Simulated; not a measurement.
# Ti2Se: a trial structure relaxed, part 2 of 3

Where does Ti2Se go from the start given, anti-CaC2 type (I4/mmm, No. 139)?

DFT PBE, scalar-relativistic, plane waves, PAW.

### Step 3. Rough relaxation on the coarse mesh

Input file input.yaml:

```yaml
crystal:
  lattice:
    - [-2.0691811304, 2.0691811304, 3.3936698231]
    - [2.0691811304, -2.0691811304, 3.3936698231]
    - [2.0691811304, 2.0691811304, -3.3936698231]
  atoms:
    - { symbol: Ti, position: [0.593, 0.593, 0.0] }
    - { symbol: Ti, position: [0.407, 0.407, 0.0] }
    - { symbol: Se, position: [0.0, 0.0, 0.0] }
basis:
  ecutwfc: 420
kpoints:
  mp_grid: { grid: [6, 6, 6] }
hamiltonian:
  xc: pbe
scf:
  occupations: { method: gaussian, width: 0.1 }
  lower_state_search: "off"
output:
  forces: true
  stress: true
  eigenvalues: true
relax:
  adjacent_minimum: "off"
  f_tol: 0.04
  max_steps: 70
  cell: { stress_tol: 0.4 }
```

Started as:

```bash
> dft run input.yaml --threads 1 --pin off --max-ram 2560MiB --backend cpu --events-out ev --progress --plain --runs-dir out
```

Output:

```text
Warning: RAYON_NUM_THREADS=1 ignored (pool sized by the plan → 1); use --threads N
Engine: dft, aarch64-unknown-linux-gnu
Pseudopotentials: kind: paw
Pseudopotential: Ti, paw, valence charge 12, recommended cutoff 420 eV (normal), Ti.paw
Pseudopotential: Se, paw, valence charge 16, recommended cutoff 420 eV (normal), Se.paw
Functional definition: PBE
  parameter kappa = 0.804
  parameter beta = 0.06672455060314922
  exchange = pbe_x(kappa = kappa, mu = beta*pi^2/3)
  correlation = pbe_c(beta = beta)
Crystal: 3 atoms, lattice volume = 58.120 Å³
Basis set: ecut = 420 eV, 1159 PW (Γ), exchange–correlation on 60×60×60 points (8 copies of the dense FFT grid, shifted against one another)
Bands: 24, of which v1, the nominal top of the filled ones, is band 20 counted from 1 (19 counted from 0)
Symmetry: 16 space group operations
Space group: I4/mmm (ITA 139), of the structure as read, at distance tolerance 3.9e-5 Å
k-points: 30 of 216
Non-local potential: Ti, projectors of the file, l = 0: 3, l = 1: 2, l = 2: 3, l = 3: 1
Non-local potential: Se, projectors of the file, l = 0: 2, l = 1: 2, l = 2: 3, l = 3: 1
PAW form: soft (Blöchl's): semilocal exchange-correlation on the pseudo side does not see the compensation charge
PAW one-centre angular grid: Ti, 590 points (default); XC on 64 Gauss nodes
PAW one-centre angular grid: Se, 590 points (default); XC on 64 Gauss nodes
Initial density: superposition of atomic densities (neutral atoms: chi_scale 0, normalization atom), corrected by the library's trained network
Initial wavefunctions: pseudopotential atomic-orbital guess
Functional: x = pbe(κ = 0.804, μ = 0.2195149727645171), c = pbe(β = 0.06672455060314922)
SCF iter   1: F=—  HF=-11146.768827 eV  |F-HF|=—  |Δ(HF+E_count)|=         —  Δρ=1.98e0  dr2=1.24e3  ethr=1.77e-3  ⟨swp⟩=9.0  Hψ=5035  notcnv=0
preconditioner: auto → LDOS  [metal: Δε(μ)=0.010 eV  Ē_g=10.385 eV  σ=0.100 eV  W_gap=0.06  n_scr=14 (ndim 8)  ℏωp=18.2 eV  f_vac=0.259  D(μ)=5.98/eV (n_scr^D=72)  β→1.0]
SCF iter   2: F=—  HF=-10716.075124 eV  |F-HF|=—  |Δ(HF+E_count)|=    4.31e2  Δρ=1.26e0  dr2=5.85e2  ethr=1.77e-3  ⟨swp⟩=16.1  Hψ=7717  notcnv=1  defer=7
SCF iter   3: F=—  HF=-10456.657624 eV  |F-HF|=—  |Δ(HF+E_count)|=    2.59e2  Δρ=5.62e-1  dr2=6.07e1  ethr=1.77e-3  ⟨swp⟩=9.0  Hψ=3742  notcnv=0  defer=18
SCF iter   4: F=—  HF=-10445.721921 eV  |F-HF|=—  |Δ(HF+E_count)|=    1.09e1  Δρ=1.40e-1  dr2=1.06e1  ethr=1.77e-3  ⟨swp⟩=10.6  Hψ=3567  notcnv=0  defer=17
SCF iter   5: F=—  HF=-10443.979361 eV  |F-HF|=—  |Δ(HF+E_count)|=    1.74e0  Δρ=2.71e-2  dr2=1.27e-1  ethr=1.77e-3  ⟨swp⟩=7.4  Hψ=2249  notcnv=0  defer=9
SCF iter   6: F=—  HF=-10444.057350 eV  |F-HF|=—  |Δ(HF+E_count)|=   7.80e-2  Δρ=8.45e-3  dr2=1.64e-2  ethr=3.16e-4  ⟨swp⟩=4.6  Hψ=1862  notcnv=0  defer=2
SCF iter   7: F=—  HF=-10444.061799 eV  |F-HF|=—  |Δ(HF+E_count)|=   4.45e-3  Δρ=2.40e-3  dr2=2.11e-3  ethr=4.09e-5  ⟨swp⟩=2.6  Hψ=1238  notcnv=0
SCF iter   8: F=—  HF=-10444.061953 eV  |F-HF|=—  |Δ(HF+E_count)|=   1.54e-4  Δρ=5.57e-4  dr2=8.53e-5  ethr=5.27e-6  ⟨swp⟩=2.3  Hψ=1042  notcnv=0
SCF iter   9: F=—  HF=-10444.061959 eV  |F-HF|=—  |Δ(HF+E_count)|=   6.01e-6  Δρ=1.09e-4  dr2=9.82e-6  ethr=2.13e-7  ⟨swp⟩=2.2  Hψ=1282  notcnv=0
SCF iter  10: F=—  HF=-10444.061957 eV  |F-HF|=—  |Δ(HF+E_count)|=   1.45e-6  Δρ=2.26e-5  dr2=1.91e-7  ethr=2.46e-8  ⟨swp⟩=2.6  Hψ=1154  notcnv=0
SCF iter  11: F=-10444.061957 eV  HF=-10444.061957 eV  |F-HF|=1.16e-8  |Δ(HF+E_count)|=   2.87e-8  Δρ=5.86e-6  dr2=9.72e-9  ethr=2.50e-10  ⟨swp⟩=11.1  Hψ=4918  notcnv=0
SCF 1 converged in 11 iterations: F = -10444.061957 eV  dr2 = 9.72e-9
relax step   1: F+E_penalty+E_count = -10444.06195737 eV  Δ(F+E_penalty+E_count) = +0.000e0 eV  max|allowed force component| = 1.549e2 eV/Å  Δτ_max = 0.0000 Å  P = +174.752 GPa  Ω = 58.120 Å³  (11 SCF iters, dr2 threshold 1.00e-7 eV, accepted)
Crystal: 3 atoms, lattice volume = 59.008 Å³
Initial density: handed on by an earlier stage of this run
Initial wavefunctions: those handed on with the density
SCF iter   1: F=—  HF=-10470.809636 eV  |F-HF|=—  |Δ(HF+E_count)|=         —  Δρ=1.62e-1  dr2=2.31e1  ethr=3.10e-3  ⟨swp⟩=6.8  Hψ=3123  notcnv=0
preconditioner: auto → Kerker (q_TF=auto, 2.557 Å⁻¹)  [metal: Δε(μ)=0.022 eV  Ē_g=7.052 eV  σ=0.100 eV  W_gap=0.12  n_scr=14 (ndim 8)  ℏωp=18.1 eV  f_vac=0.000  D(μ)=2.42/eV (n_scr^D=14)]
SCF iter   2: F=—  HF=-10466.733823 eV  |F-HF|=—  |Δ(HF+E_count)|=    4.08e0  Δρ=3.47e-2  dr2=9.84e-1  ethr=3.10e-3  ⟨swp⟩=3.6  Hψ=1906  notcnv=0
SCF iter   3: F=—  HF=-10466.507676 eV  |F-HF|=—  |Δ(HF+E_count)|=   2.26e-1  Δρ=1.43e-2  dr2=1.53e-1  ethr=2.46e-3  ⟨swp⟩=2.1  Hψ=1073  notcnv=0
SCF iter   4: F=—  HF=-10466.472739 eV  |F-HF|=—  |Δ(HF+E_count)|=   3.49e-2  Δρ=3.27e-3  dr2=5.34e-3  ethr=3.83e-4  ⟨swp⟩=2.7  Hψ=1167  notcnv=0
SCF iter   5: F=—  HF=-10466.472825 eV  |F-HF|=—  |Δ(HF+E_count)|=   8.57e-5  Δρ=1.45e-3  dr2=9.21e-4  ethr=1.34e-5  ⟨swp⟩=2.0  Hψ=1333  notcnv=0
SCF iter   6: F=—  HF=-10466.473113 eV  |F-HF|=—  |Δ(HF+E_count)|=   2.88e-4  Δρ=3.78e-4  dr2=9.16e-5  ethr=2.30e-6  ⟨swp⟩=2.0  Hψ=1265  notcnv=0
SCF iter   7: F=—  HF=-10466.473122 eV  |F-HF|=—  |Δ(HF+E_count)|=   8.83e-6  Δρ=1.32e-4  dr2=1.33e-5  ethr=2.29e-7  ⟨swp⟩=2.4  Hψ=876  notcnv=0
SCF iter   8: F=—  HF=-10466.473124 eV  |F-HF|=—  |Δ(HF+E_count)|=   2.12e-6  Δρ=3.12e-5  dr2=6.34e-7  ethr=3.32e-8  ⟨swp⟩=2.2  Hψ=899  notcnv=0
SCF iter   9: F=-10466.473124 eV  HF=-10466.473124 eV  |F-HF|=3.70e-9  |Δ(HF+E_count)|=   1.56e-7  Δρ=6.47e-6  dr2=2.36e-8  ethr=7.50e-10  ⟨swp⟩=5.5  Hψ=3239  notcnv=0
SCF 2 converged in 9 iterations: F = -10466.473124 eV  dr2 = 2.36e-8
relax step   2: F+E_penalty+E_count = -10466.47312445 eV  Δ(F+E_penalty+E_count) = -2.241e1 eV  max|allowed force component| = 9.713e0 eV/Å  Δτ_max = 0.1923 Å  P = +10.757 GPa  Ω = 59.008 Å³  energy of the carried Pulay correction = -1.709e-3 eV  (9 SCF iters, dr2 threshold 3.00e-7 eV, accepted)
Crystal: 3 atoms, lattice volume = 54.257 Å³
Basis set: ecut = 420 eV, 1071 PW (Γ), exchange–correlation on 60×60×60 points (8 copies of the dense FFT grid, shifted against one another)
iter 1 solved again at ethr=2.62e-4 eV; its pass at ethr=3.10e-3 eV (dr2=1.05e-1 eV) is discarded
SCF iter   1: F=—  HF=-10467.081750 eV  |F-HF|=—  |Δ(HF+E_count)|=         —  Δρ=1.32e-2  dr2=1.06e-1  ethr=2.62e-4  ⟨swp⟩=1.8  Hψ=4420  notcnv=0
preconditioner: auto → Kerker (q_TF=auto, 2.593 Å⁻¹)  [metal: Δε(μ)=0.068 eV  Ē_g=6.057 eV  σ=0.100 eV  W_gap=0.37  n_scr=14 (ndim 8)  ℏωp=18.9 eV  f_vac=0.000  D(μ)=2.38/eV (n_scr^D=14)]
SCF iter   2: F=—  HF=-10467.058720 eV  |F-HF|=—  |Δ(HF+E_count)|=   2.30e-2  Δρ=6.43e-3  dr2=3.50e-2  ethr=2.62e-4  ⟨swp⟩=1.9  Hψ=888  notcnv=0
SCF iter   3: F=—  HF=-10467.049527 eV  |F-HF|=—  |Δ(HF+E_count)|=   9.19e-3  Δρ=1.71e-3  dr2=3.44e-3  ethr=8.74e-5  ⟨swp⟩=2.2  Hψ=1257  notcnv=0
SCF iter   4: F=—  HF=-10467.048386 eV  |F-HF|=—  |Δ(HF+E_count)|=   1.14e-3  Δρ=7.90e-4  dr2=3.65e-4  ethr=8.61e-6  ⟨swp⟩=2.0  Hψ=1250  notcnv=0
SCF iter   5: F=—  HF=-10467.048321 eV  |F-HF|=—  |Δ(HF+E_count)|=   6.49e-5  Δρ=2.52e-4  dr2=3.83e-5  ethr=9.12e-7  ⟨swp⟩=2.3  Hψ=1076  notcnv=0
SCF iter   6: F=—  HF=-10467.048294 eV  |F-HF|=—  |Δ(HF+E_count)|=   2.62e-5  Δρ=6.53e-5  dr2=3.22e-6  ethr=9.57e-8  ⟨swp⟩=2.1  Hψ=1112  notcnv=0
SCF iter   7: F=-10467.048294 eV  HF=-10467.048294 eV  |F-HF|=1.02e-8  |Δ(HF+E_count)|=   3.25e-7  Δρ=1.36e-5  dr2=8.64e-8  ethr=7.50e-10  ⟨swp⟩=4.0  Hψ=3552  notcnv=0
SCF 3 converged in 7 iterations: F = -10467.048294 eV  dr2 = 8.64e-8
relax step   3: F+E_penalty+E_count = -10467.04829406 eV  Δ(F+E_penalty+E_count) = -5.752e-1 eV  max|allowed force component| = 8.232e0 eV/Å  Δτ_max = 0.0036 Å  P = +10.480 GPa  Ω = 54.257 Å³  energy of the carried Pulay correction = +7.752e-3 eV  (7 SCF iters, dr2 threshold 3.00e-7 eV, accepted)
[... from here on, the SCF cycles and remarks between the steps are left out ...]
relax step   4: F+E_penalty+E_count = -10467.70310915 eV  Δ(F+E_penalty+E_count) = -6.548e-1 eV  max|allowed force component| = 5.781e0 eV/Å  Δτ_max = 0.0128 Å  P = +10.100 GPa  Ω = 50.068 Å³  energy of the carried Pulay correction = +1.679e-2 eV  (7 SCF iters, dr2 threshold 3.00e-7 eV, accepted)
relax step   5: F+E_penalty+E_count = -10468.42869760 eV  Δ(F+E_penalty+E_count) = -7.256e-1 eV  max|allowed force component| = 3.055e0 eV/Å  Δτ_max = 0.0479 Å  P = +2.177 GPa  Ω = 50.613 Å³  energy of the carried Pulay correction = +1.557e-2 eV  (8 SCF iters, dr2 threshold 3.00e-7 eV, accepted)
relax step   6: F+E_penalty+E_count = -10469.18621269 eV  Δ(F+E_penalty+E_count) = -7.575e-1 eV  max|allowed force component| = 2.736e0 eV/Å  Δτ_max = 0.0920 Å  P = +12.273 GPa  Ω = 45.834 Å³  energy of the carried Pulay correction = +2.666e-2 eV  (8 SCF iters, dr2 threshold 3.00e-7 eV, accepted)
relax step   7: F+E_penalty+E_count = -10469.86226237 eV  Δ(F+E_penalty+E_count) = -6.760e-1 eV  max|allowed force component| = 9.752e-1 eV/Å  Δτ_max = 0.0894 Å  P = +9.776 GPa  Ω = 45.450 Å³  energy of the carried Pulay correction = +2.760e-2 eV  (8 SCF iters, dr2 threshold 3.00e-7 eV, accepted)
relax step   8: F+E_penalty+E_count = -10470.03430406 eV  Δ(F+E_penalty+E_count) = -1.720e-1 eV  max|allowed force component| = 1.567e-1 eV/Å  Δτ_max = 0.0496 Å  P = +0.966 GPa  Ω = 47.783 Å³  energy of the carried Pulay correction = +2.202e-2 eV  (6 SCF iters, dr2 threshold 3.00e-7 eV, accepted)
relax step   9: F+E_penalty+E_count = -10470.03827184 eV  Δ(F+E_penalty+E_count) = -3.968e-3 eV  max|allowed force component| = 3.322e-2 eV/Å  Δτ_max = 0.0119 Å  P = +0.775 GPa  Ω = 47.774 Å³  energy of the carried Pulay correction = +2.204e-2 eV  (6 SCF iters, dr2 threshold 3.00e-7 eV, accepted)
relax step  10: F+E_penalty+E_count = -10470.03905637 eV  Δ(F+E_penalty+E_count) = -7.845e-4 eV  max|allowed force component| = 2.758e-2 eV/Å  Δτ_max = 0.0006 Å  P = +0.346 GPa  Ω = 47.948 Å³  energy of the carried Pulay correction = +2.163e-2 eV  (6 SCF iters, dr2 threshold 3.00e-7 eV, accepted)
relax step  11: F+E_penalty+E_count = -10470.03898186 eV  Δ(F+E_penalty+E_count) = +7.451e-5 eV  max|allowed force component| = 5.634e-4 eV/Å  Δτ_max = 0.0017 Å  P = -0.005 GPa  Ω = 48.084 Å³  energy of the carried Pulay correction = +2.131e-2 eV  (6 SCF iters, dr2 threshold 3.00e-7 eV, accepted)
relax step  12: F+E_penalty+E_count = -10470.09068902 eV  Δ(F+E_penalty+E_count) = -5.171e-2 eV  max|allowed force component| = 3.400e-2 eV/Å  Δτ_max = 0.0000 Å  P = +1.193 GPa  Ω = 48.084 Å³  stress off target by 3.94e0 GPa  SCF on the basis re-selected at this cell (its energy is not comparable with the rows above)  (7 SCF iters)
relax step  13: F+E_penalty+E_count = -10470.10092560 eV  Δ(F+E_penalty+E_count) = -1.024e-2 eV  max|allowed force component| = 1.308e-2 eV/Å  Δτ_max = 0.0015 Å  P = +0.215 GPa  Ω = 48.498 Å³  energy of the carried Pulay correction = -4.015e-5 eV  (6 SCF iters, dr2 threshold 3.00e-7 eV, accepted)
relax step  14: F+E_penalty+E_count = -10470.10161366 eV  Δ(F+E_penalty+E_count) = -6.881e-4 eV  max|allowed force component| = 3.418e-3 eV/Å  Δτ_max = 0.0026 Å  P = -0.026 GPa  Ω = 48.613 Å³  energy of the carried Pulay correction = -5.067e-5 eV  (6 SCF iters, dr2 threshold 3.00e-7 eV, accepted)
iter 1 solved again at ethr=7.36e-9 eV; its pass at ethr=3.10e-3 eV (dr2=2.94e-6 eV) is discarded
SCF iter   1: F=—  HF=-10470.101502 eV  |F-HF|=—  |Δ(HF+E_count)|=         —  Δρ=3.43e-4  dr2=1.20e-6  ethr=7.36e-9  ⟨swp⟩=3.0  Hψ=4690  notcnv=0
preconditioner: auto → Kerker (q_TF=auto, 2.641 Å⁻¹)  [metal: Δε(μ)=0.021 eV  Ē_g=5.968 eV  σ=0.100 eV  W_gap=0.12  n_scr=14 (ndim 8)  ℏωp=19.9 eV  f_vac=0.000  D(μ)=2.62/eV (n_scr^D=32)]
SCF iter   2: F=—  HF=-10470.101626 eV  |F-HF|=—  |Δ(HF+E_count)|=   1.25e-4  Δρ=1.74e-4  dr2=3.13e-7  ethr=3.00e-9  ⟨swp⟩=1.0  Hψ=720  notcnv=0
iter 3 did not close the SCF: its close was put off for the readings that it lacked (scf_convergence_deferred on its scf_iter line)
SCF iter   3: F=-10470.101671 eV  HF=-10470.101671 eV  |F-HF|=3.46e-11  |Δ(HF+E_count)|=   4.42e-5  Δρ=1.12e-6  dr2=4.33e-10  ethr=7.82e-10  ⟨swp⟩=1.0  Hψ=720  notcnv=0
iter 4 did not close the SCF: its close was put off for the readings that it lacked (scf_convergence_deferred on its scf_iter line)
SCF iter   4: F=-10470.101671 eV  HF=-10470.101671 eV  |F-HF|=1.82e-11  |Δ(HF+E_count)|=  1.86e-10  Δρ=6.25e-7  dr2=1.82e-10  ethr=1.08e-12  ⟨swp⟩=2.0  Hψ=1252  notcnv=0
iter 5 did not close the SCF: its close was put off for the readings that it lacked (scf_convergence_deferred on its scf_iter line)
SCF iter   5: F=-10470.101671 eV  HF=-10470.101671 eV  |F-HF|=1.82e-12  |Δ(HF+E_count)|=  5.46e-11  Δρ=2.61e-7  dr2=3.33e-11  ethr=1.00e-12  ⟨swp⟩=1.1  Hψ=723  notcnv=0
SCF iter   6: F=-10470.101671 eV  HF=-10470.101671 eV  |F-HF|=3.64e-12  |Δ(HF+E_count)|=  3.64e-12  Δρ=5.22e-8  dr2=1.32e-12  ethr=1.00e-12  ⟨swp⟩=2.0  Hψ=1960  notcnv=0
SCF 15 converged in 6 iterations: F = -10470.101671 eV  dr2 = 1.32e-12
relax step  15: F+E_penalty+E_count = -10470.10167066 eV  Δ(F+E_penalty+E_count) = -5.699e-5 eV  max|allowed force component| = 3.410e-3 eV/Å  Δτ_max = 0.0000 Å  P = -0.027 GPa  Ω = 48.613 Å³  stress off target by 4.56e-2 GPa  SCF on the basis re-selected at this cell (its energy is not comparable with the rows above)  (6 SCF iters)
basis re-selected at this cell: Δ(F+E_penalty+E_count) = -5.699e-5 eV, ΔP = -0.001 GPa vs the last step (what re-selecting the basis moved, of the pressure what is left beyond the Pulay correction that the steps carried, after the strain that the cell walked since its last selection, with what the two solves' SCF thresholds leave and, on support functions, any second-order correction that the steps lacked; it is no measure of the basis error at this ecutwfc). This SCF's stress stands 4.56e-2 GPa from its target on what of the cell is left free (relax.cell.stress_tol is 4.00e-1 GPa) and its largest allowed force component is 3.41e-3 eV/Å (relax.f_tol is 4.00e-2 eV/Å): within both
SCF converged after 6 iterations
Free energy (F): -10470.101671 eV
Harris-Foulkes:  -10470.101671 eV  (|F-HF|=3.64e-12)
Internal energy: -10470.088573 eV  (E = F + TS)
E sigma→0 (E₀):  -10470.095122 eV
Entropy (-TS):   -0.013098 eV (-4.366 meV/atom)
Fermi energy:    15.498291 eV
--- Per-component energies (eV) ---
  E_band       = -569.416885
  E_kinetic    = 668.700215
  E_local      = -3478.970414  (includes V_loc(G=0)·N_el)
  E_nonlocal   = -575.962202
  E_hartree    = 1644.494785
  E_xc         = -301.198346
  E_vxc        = -345.074052  (∫ρ·V_xc dr)
  E_paw        = -4009.211442  (= ΣΔE_a)
  E_vpaw       = -127.099676  (= ΣTr[D̂ρ^β])
  E_aug_tail   = -0.000332  (compensation charges beyond the density's cutoff)
  E_ewald      = -4417.940836
  E_smearing   = -0.013098  (= −TS)
  E_closure    = 0.000000  (closes the sum)
  Σ components = -10470.101671   (vs F -10470.101671, Δ=0.00e0)
--- Forces (eV/Å), atoms counted from 1 ---
  atom   1  Ti     0.00000000     0.00000000    -0.00340951
  atom   2  Ti     0.00000000     0.00000000     0.00340951
  atom   3  Se    -0.00000000     0.00000000    -0.00000000
  max |Σ_I F_I| component: 1.30e-18 eV/Å
--- Stress (GPa, compression-positive) ---
       -0.045604      -0.000000       0.000000
       -0.000000      -0.045604       0.000000
        0.000000       0.000000       0.009704
  P = ⅓ Tr σ = -0.0272 GPa (-0.272 kbar)
--- Band table (eV; the first three rows and the last of 30) ---
  k-point 0: bands = ["-41.5355", "-41.3813", "-33.8668", "-33.8580", "-33.8580", "-33.8234", "-33.8229", "-17.8982", "-17.8928", "-17.8928", "-17.6593", "-17.6593", "-17.4314", "-0.2203", "9.3846", "12.1332", "12.1332", "13.3021", "13.6711", "15.2265", "15.8099", "16.0690", "16.4164", "16.4164"]
  k-point 1: bands = ["-41.5172", "-41.3928", "-33.8663", "-33.8582", "-33.8581", "-33.8233", "-33.8223", "-17.9288", "-17.9266", "-17.8615", "-17.7044", "-17.6673", "-17.4233", "0.1849", "9.7989", "10.7449", "10.8123", "13.8795", "14.0220", "15.6621", "15.6724", "16.4495", "16.5394", "16.8896"]
  k-point 2: bands = ["-41.4804", "-41.4157", "-33.8655", "-33.8586", "-33.8584", "-33.8240", "-33.8199", "-18.0165", "-17.9935", "-17.7618", "-17.7556", "-17.6835", "-17.4483", "1.0055", "9.3982", "9.6138", "10.2373", "13.7991", "14.3765", "15.0062", "15.1621", "16.2643", "16.7372", "17.4698"]
  k-point 29: bands = ["-41.5004", "-41.4171", "-33.8666", "-33.8580", "-33.8580", "-33.8234", "-33.8229", "-17.9257", "-17.9257", "-17.7229", "-17.6258", "-17.6258", "-17.6207", "0.0869", "8.0261", "12.5068", "12.5068", "12.9528", "13.6325", "16.0639", "16.1688", "16.1688", "16.5117", "17.5563"]
--- Relaxed structure (13 steps of the walk, 13 accepted, 2 SCFs on fresh bases) ---
  F+E_penalty+E_count = -10470.10167066 eV   max|allowed force component| = 3.410e-3 eV/Å   (the final SCF, on the basis selected at the relaxed cell)
  cell:  # Å, volume = 48.6134 Å³
    - [-1.6837755709272417, 1.6837755709272417, 4.286742398741882]
    - [1.6837755709272417, -1.6837755709272417, 4.286742398741882]
    - [1.6837755709272417, 1.6837755709272417, -4.286742398741882]
  atoms:
    - { symbol: Ti, position: [0.6623156979067059, 0.6623156979067059, 2.687334344050592e-33] }
    - { symbol: Ti, position: [0.33768430209329414, 0.33768430209329414, 2.219612822000346e-33] }
    - { symbol: Se, position: [6.389556020480048e-19, 6.389556020480012e-19, -4.187999085091546e-33] }
```

It took 54 s on 1 thread of Arm Neoverse V1, shared host; peak memory 0.38 GiB.

Step by step:

| step | energy from step 1 (eV/cell) | largest force component (eV/Å) | pressure (GPa) | volume (Å³) |
| --- | --- | --- | --- | --- |
| 1 | 0.0000 | 154.9069 | 174.75 | 58.12 |
| 2 | -22.4112 | 9.7128 | 10.76 | 59.01 |
| 3 | -22.9863 | 8.2320 | 10.48 | 54.26 |
| 4 | -23.6412 | 5.7808 | 10.10 | 50.07 |
| 5 | -24.3667 | 3.0550 | 2.18 | 50.61 |
| 6 | -25.1243 | 2.7365 | 12.27 | 45.83 |
| 7 | -25.8003 | 0.9752 | 9.78 | 45.45 |
| 8 | -25.9723 | 0.1567 | 0.97 | 47.78 |
| 9 | -25.9763 | 0.0332 | 0.78 | 47.77 |
| 10 | -25.9771 | 0.0276 | 0.35 | 47.95 |
| 11 | -25.9770 | 0.0006 | -0.01 | 48.08 |
| 12 | -26.0287 | 0.0340 | 1.19 | 48.08 |
| 13 | -26.0390 | 0.0131 | 0.22 | 48.50 |
| 14 | -26.0397 | 0.0034 | -0.03 | 48.61 |
| 15 | -26.0397 | 0.0034 | -0.03 | 48.61 |

Step 1 is the start. Steps 12, 15 each repeat the geometry before them on a plane-wave basis chosen anew, so the energy can jump there without any move.

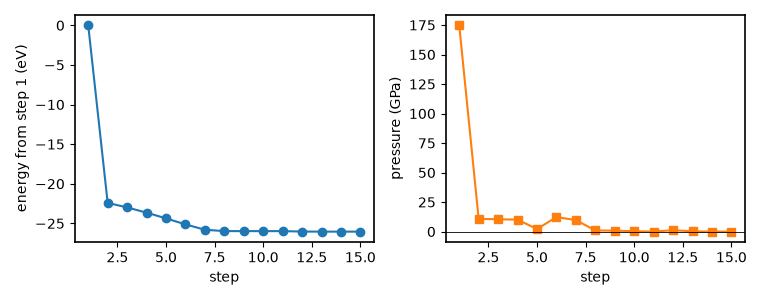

Energy and pressure along the relaxation.

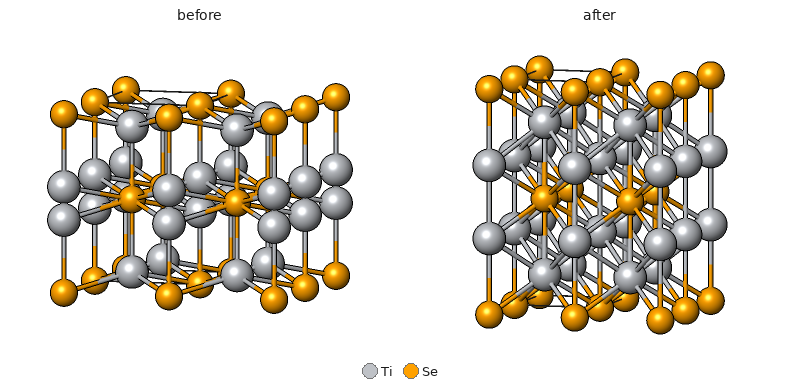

Before and after, at one scale.

Lengths and angles in the start's conventional setting:

|  | before | after | change |
| --- | --- | --- | --- |
| a (Å) | 4.138 | 3.368 | -18.6 % |
| b (Å) | 4.138 | 3.368 | -18.6 % |
| c (Å) | 6.787 | 8.573 | +26.3 % |
| volume (Å³/atom) | 19.37 | 16.20 | -16.4 % |
| shortest distance (Å) | 1.262 | 2.758 | +118.5 % |
| space group (0.01 Å) | I4/mmm | I4/mmm | same |

The run keeps the 16 symmetry operations of the start, so it could not have lowered the symmetry.

(Part 2 of 3 ends here.)
